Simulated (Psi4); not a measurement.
Run report: O3, geometry relaxation (part 1 of 4)

- system: O3, SMILES O=[O+][O-]
- method: HF/pcSseg-2, RHF (Psi4 1.11)

The atoms were displaced at random from an optimised geometry.

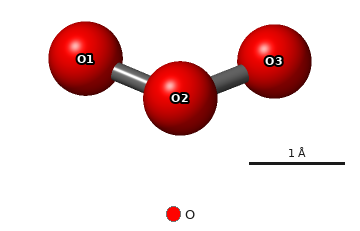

Fig. 1: The structure as given in the input (ball-and-stick view, seen at an oblique angle; atoms are numbered from 1 in the order of the input). Bond lengths as drawn: O–O 1.17 Å.

## Summary

- outcome: converged
- total energy: −224.359245 hartree
- basis functions: 108
- HOMO: −13.50 eV
- LUMO: −0.17 eV
- dipole moment: 0.89 D
- hardware: 1 thread of AMD EPYC (Zen 3), 24 GiB of memory available, shared host
- wall time: 6.3 s
- peak memory: 0.25 GiB

## Input file (job.py)
```python
import psi4

psi4.set_memory(1600000000)
psi4.set_num_threads(1)
psi4.set_output_file('run.log', False)

m = psi4.geometry("""
0 1
O
O 1 1.174429
O 2 1.169494 1 115.98405
units angstrom
""")

psi4.set_options({
    'basis': 'pcSseg-2',
    'scf_type': 'disk_df',
    'geom_maxiter': 50,
    'g_convergence': 'turbomole',
})

e = psi4.optimize('hf')
print('E =', round(e, 9))
print(m.to_string(dtype='xyz', units='Angstrom'))
```

Launch command:
```bash
python job.py
```

## Output
```
-----------------------------------------

    			 OPTKING 3.0: for geometry optimizations

    			        with contributions from

    			-----------------------------------------

		 -- Optimization Parameters --
	GEOM_MAXITER                   =              50
	ALG_GEOM_MAXITER               =              50
	PRINT                          =               1
	OPT_TYPE                       =             MIN
	STEP_TYPE                      =             RFO
	PROGRAM                        =            PSI4
	STEEPEST_DESCENT_TYPE          =         OVERLAP
	CONJUGATE_GRADIENT_TYPE        =        FLETCHER
	OPT_COORDINATES                =        INTERNAL
	RFO_FOLLOW_ROOT                =           False
	RFO_ROOT                       =               0
	ACCEPT_SYMMETRY_BREAKING       =           False
	DYNAMIC_LVL                    =               0
	DYNAMIC_LVL_MAX                =               0
	IRC_STEP_SIZE                  =             0.2
	IRC_DIRECTION                  =         FORWARD
	IRC_POINTS                     =              20
	IRC_MODE                       =          NORMAL
	IRC_CONVERGENCE                =            -0.7
	INTRAFRAG_STEP_LIMIT           =             0.5
	INTRAFRAG_STEP_LIMIT_MIN       =           0.001
	INTRAFRAG_STEP_LIMIT_MAX       =             1.0
	INTERFRAG_STEP_LIMIT           =             0.5
	INTERFRAG_STEP_LIMIT_MIN       =           0.001
	INTERFRAG_STEP_LIMIT_MAX       =             1.0
	ENSURE_BT_CONVERGENCE          =           False
	SIMPLE_STEP_SCALING            =           False
	CONSECUTIVE_BACKSTEPS          =               0
	RFO_NORMALIZATION_MAX          =             100
	RSRFO_ALPHA_MAX                =     100000000.0
	PRINT_TRAJECTORY_XYZ_FILE      =           False
	WRITE_TRAJECTORY               =           False
	FROZEN_DISTANCE                =
	FROZEN_BEND                    =
gradient() will perform analytic gradient computation.

   => Loading Basis Set <=

    Name: PCSSEG-2
    Role: ORBITAL
    Keyword: BASIS

         ---------------------------------------------------------
                                   SCF
                              RHF Reference
                        1 Threads,   1525 MiB Core
         ---------------------------------------------------------

  ==> Geometry <==

    Molecular point group: cs
    Full point group: Cs

    Geometry (in Angstrom), charge = 0, multiplicity = 1:

       Center              X                  Y                   Z               Mass
    ------------   -----------------  -----------------  -----------------  -----------------
         O           -0.350425640470     0.953745930438     0.000000000000    15.994914619570
         O           -0.350425640470    -0.220683069562     0.000000000000    15.994914619570
         O            0.700851280940    -0.733062860876     0.000000000000    15.994914619570

  Running in cs symmetry.

  Rotational constants: A =      4.09706  B =      0.53357  C =      0.47209 [cm^-1]
  Rotational constants: A = 122826.76329  B =  15995.98540  C =  14152.83252 [MHz]
  Nuclear repulsion =   74.835668082739744

  Charge       = 0
  Multiplicity = 1
  Electrons    = 24
  Nalpha       = 12
  Nbeta        = 12

  ==> Algorithm <==

  SCF Algorithm Type is DISK_DF.
  DIIS enabled.
  MOM disabled.
  Fractional occupation disabled.
  Guess Type is SAD.
  Energy threshold   = 1.00e-08
  Density threshold  = 1.00e-08
  Integral threshold = 1.00e-12

  ==> Primary Basis <==

  Basis Set: PCSSEG-2
    Blend: PCSSEG-2
    Number of shells: 36
    Number of basis functions: 108
    Number of Cartesian functions: 123
    Spherical Harmonics?: true
    Max angular momentum: 3

   => Loading Basis Set <=

    Name: (PCSSEG-2 AUX)
    Role: JKFIT
    Keyword: DF_BASIS_SCF

  ==> Integral Setup <==

  ==> DiskDFJK: Density-Fitted J/K Matrices <==

    J tasked:                  Yes
    K tasked:                  Yes
    wK tasked:                  No
    Integrals threads:           1
    Memory [MiB]:             1144
    Algorithm:                Core
    Integral Cache:           NONE
    Schwarz Cutoff:          1E-12
    Fitting Condition:       1E-10

   => Auxiliary Basis Set <=

  Basis Set: (PCSSEG-2 AUX)
    Blend: DEF2-UNIVERSAL-JKFIT
    Number of shells: 75
    Number of basis functions: 231
    Number of Cartesian functions: 279
    Spherical Harmonics?: true
    Max angular momentum: 4

  Minimum eigenvalue in the overlap matrix is 5.7655563683E-04.
  Reciprocal condition number of the overlap matrix is 1.0435956633E-04.
    Using symmetric orthogonalization.

  ==> Pre-Iterations <==

  SCF Guess: Superposition of Atomic Densities via on-the-fly atomic UHF (no occupation information).

   -------------------------
    Irrep   Nso     Nmo
   -------------------------
     A'        72      72
     A"        36      36
   -------------------------
    Total     108     108
   -------------------------

  ==> Iterations <==

                           Total Energy        Delta E     RMS |[F,P]|

   @DF-RHF iter SAD:  -224.20971573233908   -2.24210e+02   0.00000e+00
   @DF-RHF iter   1:  -224.21463498311064   -4.91925e-03   8.11704e-03 ADIIS/DIIS
   @DF-RHF iter   2:  -224.27607518217570   -6.14402e-02   6.62193e-03 ADIIS/DIIS
 [ 0.01407423  0.00293221  0.00000000]
 [-0.03528259  0.04088914  0.00000000]]
	   1.187979   0.000000   0.000000
	   0.000000   1.217768   0.000000
	   0.000000   0.000000   0.250000

	         Geometry (au)                                       Gradient (au)
  -0.6622084878   1.8023186018   0.0000000000		   0.0212083677  -0.0438213551   0.0000000000
  -0.6622084878  -0.4170305620   0.0000000000		   0.0140742268   0.0029322109   0.0000000000
   1.3244169757  -1.3852880398   0.0000000000		  -0.0352825945   0.0408891442   0.0000000000

	        --- Internal Coordinate Step in ANG or DEG, aJ/ANG or AJ/DEG ---
	-------------------------------------------------------------------------------
	           Coordinate      Previous         Force          Change          New
	           ----------      --------        ------          ------        ------
	               R(1,2)       1.17443        0.36103        0.01932       1.19375
	               R(2,3)       1.16949        0.40889        0.02136       1.19085
	             B(1,2,3)     115.98405        0.00358       10.29104     126.27509
	-------------------------------------------------------------------------------

	                            ===> Fragment 1 <==

	 Z (Atomic Numbers)          Masses                          Geom
	       8.000000            15.994915         -0.77597353  1.88606426  0.00000000
	       8.000000            15.994915         -0.57486298 -0.36081921  0.00000000
	       8.000000            15.994915          1.35083651 -1.52524505  0.00000000

	 - Coordinate -           - BOHR/RAD -       - ANG/DEG -
	 R(1,2)           =         2.255866           1.193753
	 R(2,3)           =         2.250379           1.190849
	 B(1,2,3)         =         2.203916         126.275093

	                                 ==> Convergence Check <==

	Measures of convergence in internal coordinates in au.

	Criteria marked as inactive (o), active & met (*), and active & unmet ( ).

	----------------------------------------------------------------------------------------------~
	   Step    Total Energy     Delta E     Max Force     RMS Force      Max Disp      RMS Disp   ~
	----------------------------------------------------------------------------------------------~
	  Convergence Criteria     1.00e-06 *    1.00e-03 *    5.00e-04 *    1.00e-03 *    5.00e-04 *~
	----------------------------------------------------------------------------------------------~
	     1    -224.35606726   -2.24e+02      4.96e-02      4.69e-02      1.80e-01      1.08e-01    ~
	----------------------------------------------------------------------------------------------

 [ 0.04529080  0.02028321  0.00000000]
 [-0.01630263 -0.02408031  0.00000000]]

 	   1.120734  -0.082549   0.055811
	  -0.082549   1.117464   0.048178
	   0.055811   0.048178   0.603966

	   1.120734  -0.082549   0.055811
	  -0.082549   1.117464   0.048178
	   0.055811   0.048178   0.603966

	         Geometry (au)                                       Gradient (au)
  -0.6047410425   1.9477324165   0.0000000000		  -0.0289881609   0.0037970977   0.0000000000
  -0.6047410425  -0.3081334350   0.0000000000		   0.0452907955   0.0202832091   0.0000000000
   1.2094820850  -1.6395989815   0.0000000000		  -0.0163026346  -0.0240803068   0.0000000000

	Current energy:      -224.3551758806
	Energy change for the previous step:
		Actual       :         0.0008913798
		Projected    :        -0.0060286147

	        --- Internal Coordinate Step in ANG or DEG, aJ/ANG or AJ/DEG ---
	-------------------------------------------------------------------------------
	           Coordinate      Previous         Force          Change          New
	           ----------      --------        ------          ------        ------
	               R(1,2)       1.19375       -0.03128        0.00118       1.19493
	               R(2,3)       1.19085       -0.00910        0.00200       1.19285
	             B(1,2,3)     126.27509       -0.00498       -6.16113     120.11396
	-------------------------------------------------------------------------------

	                            ===> Fragment 1 <==

	 Z (Atomic Numbers)          Masses                          Geom
	       8.000000            15.994915         -0.54782540  1.91461036  0.00000000
	       8.000000            15.994915         -0.66923396 -0.34022127  0.00000000
	       8.000000            15.994915          1.21705936 -1.57438909  0.00000000

	 - Coordinate -           - BOHR/RAD -       - ANG/DEG -
	 R(1,2)           =         2.258098           1.194934
	 R(2,3)           =         2.254168           1.192854
	 B(1,2,3)         =         2.096384         120.113960

	                                 ==> Convergence Check <==

	Measures of convergence in internal coordinates in au.

	Criteria marked as inactive (o), active & met (*), and active & unmet ( ).

	----------------------------------------------------------------------------------------------
	   Step    Total Energy     Delta E     Max Force     RMS Force      Max Disp      RMS Disp
	----------------------------------------------------------------------------------------------
	  Convergence Criteria     1.00e-06 *    1.00e-03 *    5.00e-04 *    1.00e-03 *    5.00e-04 *
	----------------------------------------------------------------------------------------------
	     2    -224.35517588    8.91e-04      6.54e-02      3.78e-02      1.08e-01      6.21e-02    ~
	----------------------------------------------------------------------------------------------

 [ 0.00460159  0.00075067  0.00000000]
 [-0.00116094 -0.00331106  0.00000000]]

 	   1.130106  -0.093116   0.092982
	  -0.093116   1.080457   0.086006
	   0.092982   0.086006   0.658131

	   1.130106  -0.093116   0.092982
	  -0.093116   1.080457   0.086006
	   0.092982   0.086006   0.658131

	         Geometry (au)                                       Gradient (au)
  -0.6499736749   1.8823867108   0.0000000000		  -0.0034406506   0.0025603896   0.0000000000
  -0.6499736749  -0.3757110978   0.0000000000		   0.0046015931   0.0007506670   0.0000000000
   1.2999473498  -1.5066756130   0.0000000000		  -0.0011609425  -0.0033110566   0.0000000000

	Current energy:      -224.3591922116
	Energy change for the previous step:
		Actual       :        -0.0040163309
		Projected    :        -0.0035096149

	        --- Internal Coordinate Step in ANG or DEG, aJ/ANG or AJ/DEG ---
	-------------------------------------------------------------------------------
	           Coordinate      Previous         Force          Change          New
	           ----------      --------        ------          ------        ------
	               R(1,2)       1.19493       -0.02109       -0.00068       1.19425
	               R(2,3)       1.19285       -0.00541        0.00011       1.19296
	             B(1,2,3)     120.11396       -0.00059       -0.66740     119.44656
	-------------------------------------------------------------------------------

	                            ===> Fragment 1 <==

	 Z (Atomic Numbers)          Masses                          Geom
	       8.000000            15.994915         -0.64325153  1.87781369  0.00000000
	       8.000000            15.994915         -0.65664102 -0.37895442  0.00000000
	       8.000000            15.994915          1.29989254 -1.49885926  0.00000000

	 - Coordinate -           - BOHR/RAD -       - ANG/DEG -
	 R(1,2)           =         2.256808           1.194251
	 R(2,3)           =         2.254376           1.192964
	 B(1,2,3)         =         2.084736         119.446558

	                                 ==> Convergence Check <==

	Measures of convergence in internal coordinates in au.

	Criteria marked as inactive (o), active & met (*), and active & unmet ( ).

	----------------------------------------------------------------------------------------------
	   Step    Total Energy     Delta E     Max Force     RMS Force      Max Disp      RMS Disp
	----------------------------------------------------------------------------------------------
	  Convergence Criteria     1.00e-06 *    1.00e-03 *    5.00e-04 *    1.00e-03 *    5.00e-04 *
	----------------------------------------------------------------------------------------------
	     3    -224.35919221   -4.02e-03      7.77e-03      4.74e-03      1.16e-02      6.77e-03    ~
	----------------------------------------------------------------------------------------------

 [ 0.00068706 -0.00078024  0.00000000]
 [-0.00036028 -0.00017230  0.00000000]]

 	   1.129196  -0.084546   0.103017
	  -0.084546   1.050581   0.098831
	   0.103017   0.098831   0.654685

	   1.129196  -0.084546   0.103017
	  -0.084546   1.050581   0.098831
	   0.103017   0.098831   0.654685

	         Geometry (au)                                       Gradient (au)
  -0.6543811483   1.8739642711   0.0000000000		  -0.0003267809   0.0009525408   0.0000000000
  -0.6543811483  -0.3828435605   0.0000000000		   0.0006870591  -0.0007802428   0.0000000000
   1.3087622966  -1.4911207105   0.0000000000		  -0.0003602782  -0.0001722980   0.0000000000

	Current energy:      -224.3592441466
	Energy change for the previous step:
		Actual       :        -0.0000519350
		Projected    :        -0.0000468330

	        --- Internal Coordinate Step in ANG or DEG, aJ/ANG or AJ/DEG ---
	-------------------------------------------------------------------------------
	           Coordinate      Previous         Force          Change          New
	           ----------      --------        ------          ------        ------
	               R(1,2)       1.19425       -0.00785       -0.00039       1.19387
	               R(2,3)       1.19296        0.00189        0.00014       1.19310
	             B(1,2,3)     119.44656       -0.00006       -0.06021     119.38635
	-------------------------------------------------------------------------------

	                            ===> Fragment 1 <==
```
